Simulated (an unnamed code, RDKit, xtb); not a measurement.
# Isomers of C4H6B2O, a sample narrowed down

Which of a sample of isomers of C4H6B2O is the most stable in the gas at 298.15 K, and what are its properties? The sample is small against all isomers, and the most stable one of this formula need not be in it.

The funnel: GFN2-xTB relaxations, single points with a density functional, relaxations at PBE0-D3(BJ)/def2-SVP, harmonic vibrations (at GFN2-xTB), and a last energy at a higher level. All values are calculated.

**1. Drawing up candidates**

Isomers were taken from a list of plausible structures; this is a sample, not all of them. That gives 10 candidates.

Candidates are built by distance geometry, with a force field where one applies, in up to four conformers (letters a to d).

**2. First filter: tight binding**

All 10 starts are relaxed the same way. One of them, c057a (taken from a list of positional isomers, embedded by distance geometry and UFF), in full:

Input file start.xyz:

```xyz
13
c057a
C     -1.375312    -2.785728     0.790290
C     -1.421326    -2.710022     2.093781
C     -0.576156    -1.619418     2.622406
C      0.042268    -0.999179     1.656605
B      0.073941    -1.306509    -1.212883
B     -0.386028    -1.691275     0.265690
O      0.848051     0.044190     1.805088
H     -0.307135    -1.944752    -2.141344
H      0.866841    -0.434084    -1.430696
H     -1.914107    -3.515488     0.136699
H     -2.110682    -3.351483     2.720825
H     -0.554524    -1.370993     3.659742
H      1.323977     0.499538     1.003572
```

On the command line:

```sh
xtb start.xyz --gfn 2 --opt
```

Output (excerpt; [...] marks lines left out):

```text
* xtb version 6.7.1
[...]
          :  # basis functions                  34          :
[...]
          :  # electrons                        34          :
[...]
          :  Hamiltonian                  GFN2-xTB          :
[...]
          :  net charge                          0          :
          :  unpaired electrons                  0          :
[...]
   *** convergence criteria satisfied after 18 iterations ***
[...]
   *** GEOMETRY OPTIMIZATION CONVERGED AFTER 38 ITERATIONS ***
[...]
   *** convergence criteria satisfied after 3 iterations ***
[...]
         ::                     SUMMARY                     ::
         :::::::::::::::::::::::::::::::::::::::::::::::::::::
         :: total energy             -18.046511128926 Eh    ::
         :: gradient norm              0.000483958005 Eh/a0 ::
         :: HOMO-LUMO gap              1.381073271132 eV    ::
         ::.................................................::
         :: SCC energy               -18.296409310587 Eh    ::
         :: -> isotropic ES            0.049050534762 Eh    ::
         :: -> anisotropic ES          0.005189669599 Eh    ::
         :: -> anisotropic XC          0.002627463614 Eh    ::
         :: -> dispersion             -0.007948884604 Eh    ::
         :: repulsion energy           0.249898181661 Eh    ::
         :: add. restraining           0.000000000000 Eh    ::
         :: total charge              -0.000000000000 e     ::
         :::::::::::::::::::::::::::::::::::::::::::::::::::::
[...]
        17        2.0000           -0.3508039              -9.5459 (HOMO)
        18                         -0.3000504              -8.1648 (LUMO)
[...]
     #   Z          covCN         q      C6AA      α(0)
     1   6 C        2.850    -0.132    31.372     9.180
     2   6 C        2.972    -0.016    28.406     8.742
     3   6 C        2.941    -0.074    29.855     8.961
     4   6 C        2.790     0.059    26.666     8.459
     5   5 B        2.845     0.157    18.875     7.255
     6   5 B        2.819     0.172    18.670     7.218
     7   8 O        1.659    -0.391    20.683     6.139
     8   1 H        0.937    -0.077     4.804     3.427
     9   1 H        0.938    -0.076     4.800     3.425
    10   1 H        0.926     0.019     2.753     2.595
    11   1 H        0.926     0.031     2.571     2.508
    12   1 H        0.926     0.036     2.509     2.477
    13   1 H        0.805     0.294     0.739     1.350
[...]
     #   Z sym  total        # sym  WBO       # sym  WBO       # sym  WBO
 ---------------------------------------------------------------------------
     1   6 C    3.976 --     2 C    1.826     6 B    0.996    10 H    0.975
     2   6 C    3.983 --     1 C    1.826     3 C    1.057    11 H    0.968
     3   6 C    3.983 --     4 C    1.760     2 C    1.057    12 H    0.967
                             7 O    0.108
     4   6 C    3.893 --     3 C    1.760     7 O    1.074     6 B    0.913
     5   5 B    3.130 --     6 B    1.110     9 H    0.952     8 H    0.952
     6   5 B    3.261 --     5 B    1.110     1 C    0.996     4 C    0.913
     7   8 O    2.145 --     4 C    1.074    13 H    0.897     3 C    0.108
     8   1 H    0.994 --     5 B    0.952
     9   1 H    0.994 --     5 B    0.952
    10   1 H    1.000 --     1 C    0.975
    11   1 H    0.999 --     2 C    0.968
    12   1 H    0.999 --     3 C    0.967
[...]
molecular dipole:
                 x           y           z       tot (Debye)
 q only:        0.090       0.051      -0.595
   full:        0.053       0.016      -0.573       1.464
molecular quadrupole (traceless):
[...]
          | TOTAL ENERGY              -18.046511128926 Eh   |
          | GRADIENT NORM               0.000483958005 Eh/α |
          | HOMO-LUMO GAP               1.381073271132 eV   |
           -------------------------------------------------
[...]
```

**3. What the search left**

10 of the 10 relaxations converged. 10 distinct structures remain:

| label | start | SMILES after | spin | energy (kcal/mol) |
| --- | --- | --- | --- | --- |
| c108a | drawn | BC1=CC=CB1O | singlet | 0.0 |
| c632a | drawn | BC1=CB(O)C=C1 | singlet | 1.1 |
| c231a | drawn | BC1=CBC=C1O | singlet | 22.6 |
| c204a | drawn | BC1=C(O)C=CB1 | singlet | 23.9 |
| c874a | drawn | BC1=CC(O)=CB1 | singlet | 24.2 |
| c747a | drawn | BC1=C(O)BC=C1 | singlet | 26.5 |
| c270a | drawn | BC1=CC=C(O)B1 | singlet | 27.7 |
| c708a | drawn | BC1=CBC(O)=C1 | singlet | 29.6 |
| c371a | drawn | BB1C=CC(O)=C1 | singlet | 35.8 |
| c057a | drawn | BB1C=CC=C1O | singlet | 40.4 |

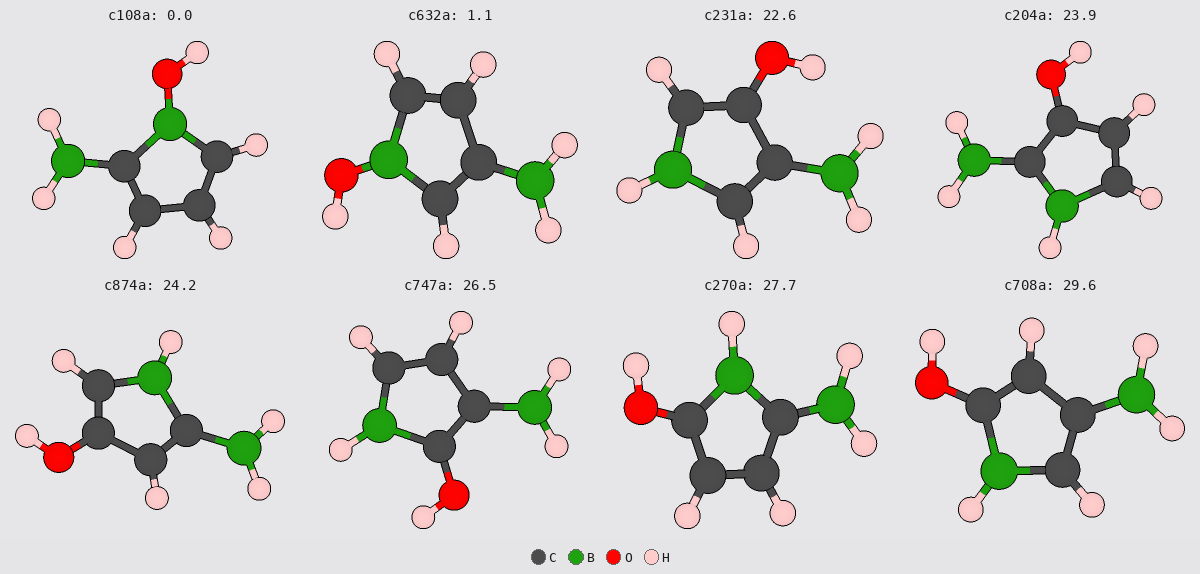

The 8 lowest minima that did not fall apart, with their GFN2-xTB energies in kcal/mol.

**4. Single points on the low minima**

A choice of the minima (the low ones first, few conformers of a pattern, up to a cap) and the lowest that fell apart get a single point at r2SCAN-D4/def2-SVP on the tight-binding geometry, and one at HF/STO-3G for comparison. The lowest singlets are also tried as triplets at the same geometry (label ending in t). The first, c108a:

Input file input.yaml:

```yaml
crystal:
  periodic: [false, false, false]
  atoms:
    - {symbol: C, position_ang: [-0.739974, -1.276282, 0.308084]}
    - {symbol: C, position_ang: [-1.698505, -1.742757, 1.147508]}
    - {symbol: C, position_ang: [-1.167677, -2.384173, 2.353637]}
    - {symbol: C, position_ang: [0.171582, -2.380009, 2.370143]}
    - {symbol: B, position_ang: [-1.023619, -0.592144, -1.033681]}
    - {symbol: B, position_ang: [0.639187, -1.673543, 1.020816]}
    - {symbol: O, position_ang: [1.858114, -1.465291, 0.545129]}
    - {symbol: H, position_ang: [-0.174802, -0.482029, -1.831753]}
    - {symbol: H, position_ang: [-2.095716, -0.177911, -1.265823]}
    - {symbol: H, position_ang: [-2.762466, -1.686191, 0.970635]}
    - {symbol: H, position_ang: [-1.821104, -2.788607, 3.112418]}
    - {symbol: H, position_ang: [0.750327, -2.787932, 3.184777]}
    - {symbol: H, position_ang: [2.603852, -1.773689, 1.062129]}
basis:
  gaussian:
    orbitals: def2-SVP
hamiltonian:
  xc: {name: r2SCAN}
  dispersion: d4
scf:
  lower_state_search: off
output:
  orbitals: {seedname: orbitals}
```

On the command line:

```sh
dft run input.yaml --threads 2 --pin off --max-ram 5220MiB --events-out events.jsonl --progress --plain --runs-dir runs
```

Output (excerpt; [...] marks lines left out):

```text
Warning: RAYON_NUM_THREADS=2 ignored (pool sized by the plan → 2); use --threads N
Functional definition: r2SCAN
  name "r2SCAN"
[...]
1431 factors; their error is unknown
[...]
mean field -7634.71209516 eV, -280.5704945035 hartree, gradient 2.6e-6 eV, S^2 0.000000; 0 other end points of the search recorded, 0 dependent functions left out
reference -7634.71210680 eV, -280.5704949311 hartree; 24, 24 occupied and 104, 104 virtual orbitals, 1431 factors
Total energy: -7634.79126599 eV, -280.5734039779 hartree
Checks for a lower state left out: stability, starts, cluster_reference, orbital_swaps, neighbouring_geometries, increment
```

Wall time 1.4 s (2 threads of Intel Xeon 6975P-C (Granite Rapids), shared host); peak memory 0.17 GiB.

Relative energies in kcal/mol, each column from its lowest structure that stays in one piece:

| label | SMILES | spin | GFN2-xTB | HF/STO-3G | r2SCAN-D4/def2-SVP |
| --- | --- | --- | --- | --- | --- |
| c108a | BC1=CC=CB1O | singlet | 0.0 | 0.0 | 0.0 |
| c632a | BC1=CB(O)C=C1 | singlet | 1.1 | 1.2 | 3.7 |
| c632at | BC1=CB(O)C=C1 | triplet | – | – | 37.2 |
| c204a | BC1=C(O)C=CB1 | singlet | 23.9 | 36.7 | 37.4 |
| c231a | BC1=CBC=C1O | singlet | 22.6 | 40.0 | 38.3 |
| c108at | BC1=CC=CB1O | triplet | – | – | 39.0 |
| c874a | BC1=CC(O)=CB1 | singlet | 24.2 | 40.3 | 41.0 |
| c747a | BC1=C(O)BC=C1 | singlet | 26.5 | 42.0 | 43.5 |
| c270a | BC1=CC=C(O)B1 | singlet | 27.7 | 44.2 | 44.6 |
| c371a | BB1C=CC(O)=C1 | singlet | 35.8 | 50.8 | 50.4 |
| c708a | BC1=CBC(O)=C1 | singlet | 29.6 | 48.6 | 55.0 |
| c204at | BC1=C(O)C=CB1 | triplet | – | – | 74.7 |

**5. Third filter: density-functional geometries**

3 candidates are relaxed at PBE0-D3(BJ)/def2-SVP (chosen among the lowest in one piece, with other spins of them). The first, c108a:

input.yaml, as its differences from that of step 4:

```diff
@@ -17,10 +17,5 @@
 basis:
-  gaussian:
-    orbitals: def2-SVP
-hamiltonian:
-  xc: {name: r2SCAN}
-  dispersion: d4
-scf:
-  lower_state_search: off
-output:
-  orbitals: {seedname: orbitals}
+  gaussian: {orbitals: def2-SVP}
+hamiltonian: {xc: pbe0, dispersion: d3bj}
+scf: {lower_state_search: "off"}
+relax: {f_tol: 0.006}
```

On the command line:

```sh
dft run input.yaml --threads 2 --pin off --max-ram 5220MiB --events-out events.jsonl --progress --plain --runs-dir runs
```

Output (excerpt; [...] marks lines left out):

```text
Warning: RAYON_NUM_THREADS=2 ignored (pool sized by the plan → 2); use --threads N
[...]
Functional definition: PBE0
  name "PBE0"
[...]
1473 factors; integrals over basis functions are off by at most 3.9e-4 eV
[...]
mean field -7630.18366365 eV, -280.4040777149 hartree, gradient 2.0e-6 eV, S^2 0.000000; 0 other end points of the search recorded, 0 dependent functions left out
[...]
reference -7630.18369340 eV, -280.4040788083 hartree; 24, 24 occupied and 104, 104 virtual orbitals, 1473 factors
relax step   1: F+E_penalty+E_count = -7630.45025937 eV  Δ(F+E_penalty+E_count) = +0.000e0 eV  max|allowed force component| = 1.211e0 eV/Å  Δτ_max = 0.0000 Å  (17 SCF iters, accepted)
[...]
relax step   3: F+E_penalty+E_count = -7630.55392431 eV  Δ(F+E_penalty+E_count) = -1.041e-2 eV  max|allowed force component| = 2.071e-1 eV/Å  Δτ_max = 0.1029 Å  (23 SCF iters, accepted)
[...]
Atom 4 at    -1.032637    -0.596987    -1.048468 Å, force    -0.000499     0.000247    -0.000427 eV/Å
Atom 5 at     0.633237    -1.707371     1.010229 Å, force     0.000196     0.000290    -0.000173 eV/Å
Atom 6 at     1.874071    -1.496528     0.538440 Å, force    -0.000853     0.000065    -0.000354 eV/Å
Atom 7 at    -0.162879    -0.230500    -1.806669 Å, force     0.000387     0.000130     0.000466 eV/Å
Atom 8 at    -2.192096    -0.405456    -1.354705 Å, force    -0.000124    -0.000219     0.000088 eV/Å
Atom 9 at    -2.756713    -1.594001     0.969833 Å, force    -0.000019    -0.000089     0.000400 eV/Å
Atom 10 at    -1.814858    -2.750111     3.152529 Å, force    -0.000033     0.000337    -0.000158 eV/Å
Atom 11 at     0.773979    -2.841837     3.193496 Å, force    -0.000374     0.000224    -0.000444 eV/Å
Atom 12 at     2.567124    -1.818638     1.124291 Å, force     0.000608    -0.000245     0.000149 eV/Å
Dipole moment:     0.192314    -0.328644     0.624843 e Å
Checks for a lower state left out: stability, starts, cluster_reference, orbital_swaps, neighbouring_geometries, increment
```

It took 19 s on 2 threads of Intel Xeon 6975P-C (Granite Rapids), shared host; peak memory 0.3 GiB.

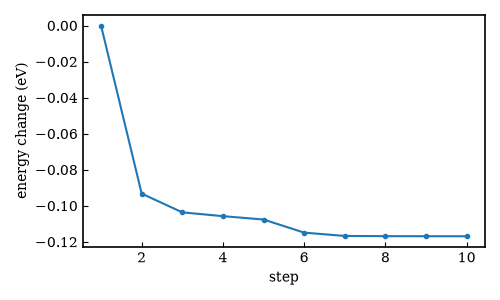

Energy along the run, all evaluated steps.

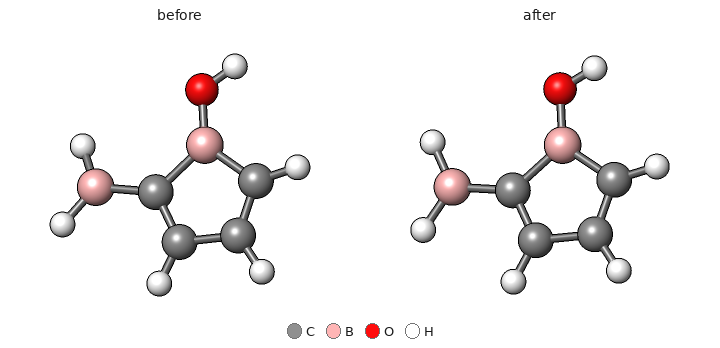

Before and after, at one scale.

After the run. Bond lengths: C1–C2 1.364 Å, C2–C3 1.488 Å, C3–C4 1.349 Å, C1–B5 1.530 Å, C1–B6 1.587 Å, C4–B6 1.595 Å, B6–O7 1.344 Å, B5–H8 1.211 Å, B5–H9 1.214 Å, C2–H10 1.097 Å, C3–H11 1.095 Å, C4–H12 1.093 Å, O7–H13 0.963 Å. Some angles: C1–C2–C3 114.0°, C2–C1–B5 122.6°, C2–C1–B6 103.2°, B5–C1–B6 134.2°, C2–C3–C4 111.7°, C3–C4–B6 105.0°, C1–B6–C4 106.1°, C1–B6–O7 125.4°, C4–B6–O7 128.5°, C1–C2–H10 124.5°.

**6. The relaxed candidates**

| label | spin | r2SCAN-D4/def2-SVP (kcal/mol) | PBE0-D3(BJ)/def2-SVP, relaxed (kcal/mol) | time |
| --- | --- | --- | --- | --- |
| c108a | singlet | 0.0 | 0.0 | 19 s |
| c632a | singlet | 3.7 | 3.6 | 16 s |
| c632at | triplet | 37.2 | 27.8 | 35 s |

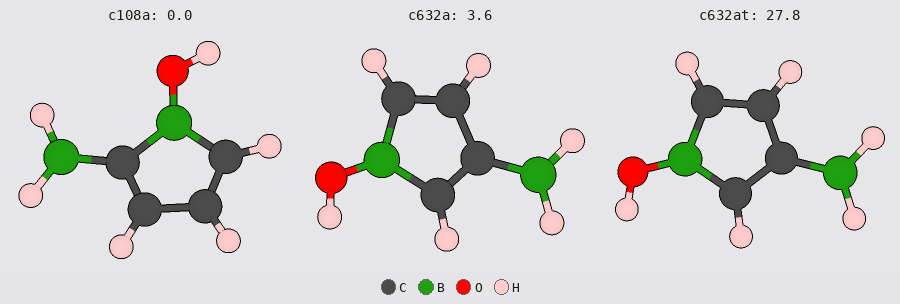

The relaxed structures, with energies at PBE0-D3(BJ)/def2-SVP in kcal/mol.

(Continued in part 2 of 2.)
